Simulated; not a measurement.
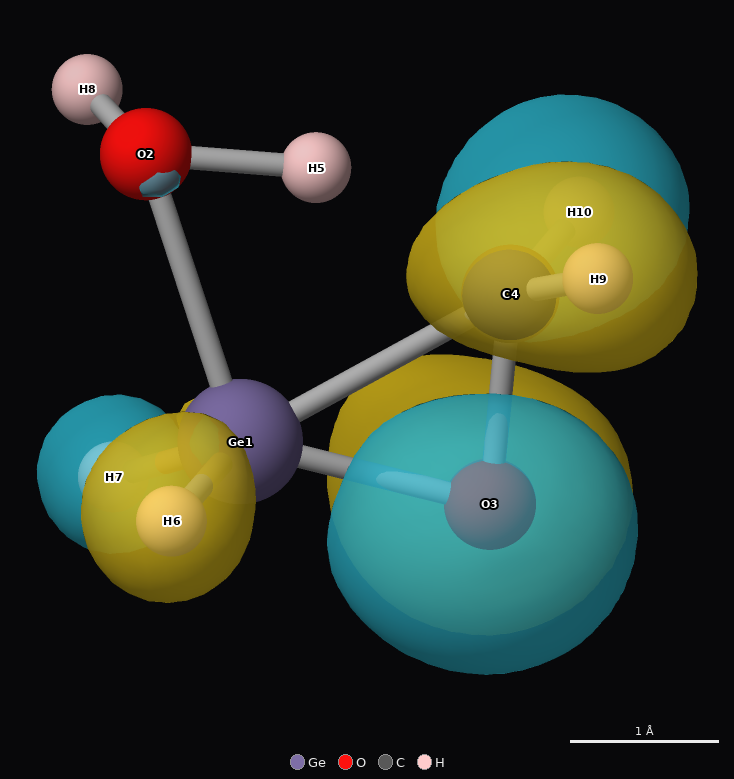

Figure 1: CH$_{6}$GeO$_{2}$. The HOMO−1 at ±0.1 Å⁻³ᐟ² (yellow and cyan are the two phases), seen across its widest extent.

A transition-state structure; geometry: PBE0-D4/def2-TZVP.

Level of theory: RKS PBE0-D4/def2-TZVPP.

```xyz
10

Ge   -0.3956   -0.5421    0.7946
O     0.8452    1.1191    0.8829
O    -0.9700   -1.2422   -0.7366
C     0.0372   -0.2812   -1.2330
H     0.6667    0.7411   -0.1994
H     0.5415   -1.4868    1.5401
H    -1.5627    0.1087    1.5471
H     0.4097    1.9630    1.0553
H     0.8582   -0.8051   -1.7273
H    -0.4302    0.4256   -1.9235
```

**Describe this orbital and give its energy.**

It lies mainly on O3 (about 65 %), C4 (about 10 %) and Ge1 (about 10 %). Its energy is −7.59 eV.

A run of the PBE0-D4/def2-TZVPP calculation behind this (10 atoms in its input) took 2.9 s of wall time on 4 threads of Arm Neoverse V1. The host was shared, so the time is rough. The program was a development build.
